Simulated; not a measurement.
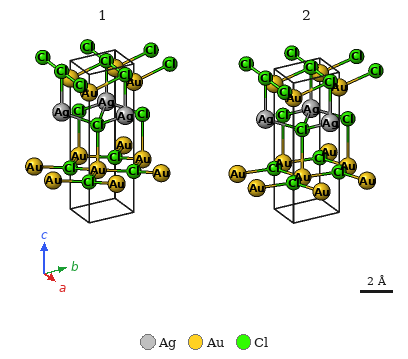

Two geometries of crystalline AgAu$_{2}$Cl$_{3}$ (built on the MnCd2Te3-156 type type), drawn at one scale. One is the start of a relaxation, the other its converged end. Style: ball-and-stick. Shown: the cell of the calculation, slightly off an axis.

Theory: DFT, r2SCAN+rVV10, plane waves, PAW. Settings: plane-wave cutoff 500 eV; k-point mesh 6 × 6 × 4; occupations fermi dirac; smearing width 0.03 eV; no spin polarisation; cell and atoms relaxed; force threshold 0.01 eV/Å; at most 120 steps.

Which of the two is the end point?

Answer. Structure 2 is the relaxed one. The atom that moves furthest relative to the cell is an Au atom (0.31 Å along −c). By element the largest moves are Au 0.31 Å, Cl 0.12 Å, Ag 0.07 Å. Cell: a = b 4.131 → 4.209 Å (+1.9 %), c 9.625 → 9.085 Å (−5.6 %). Volume −2.0 %. Among the contacts that change: Au–Cl 2.914 → 3.096 Å, Au–Cl 2.398 → 2.437 Å, Ag–Cl 2.650 → 2.674 Å, Ag–Cl 2.579 → 2.566 Å. Among the angles between lasting bonds that change: Ag–Cl–Ag 106.4° → 110.2°, Cl–Ag–Cl 106.4° → 110.2°, Cl–Ag–Cl 112.4° → 108.7°. The space group stays P3m1 (No. 156). After 7 accepted moves (9 points after the start) the energy has fallen by 9.6 meV per atom. The largest force component goes from 0.28 to 0.0027 eV/Å. The pressure goes from 1.15 to −0.01 GPa. The line search rejected the trial step at point 1 of the run. The SCF was repeated once at an unchanged geometry on a basis and grid sized afresh for the cell, which shifted the energy by less than 0.05 meV per atom at most. The run took 2.8 min on 2 threads of AMD EPYC 7R13 Processor (Zen 3), with other jobs on the host, peak memory 1.1 GiB.
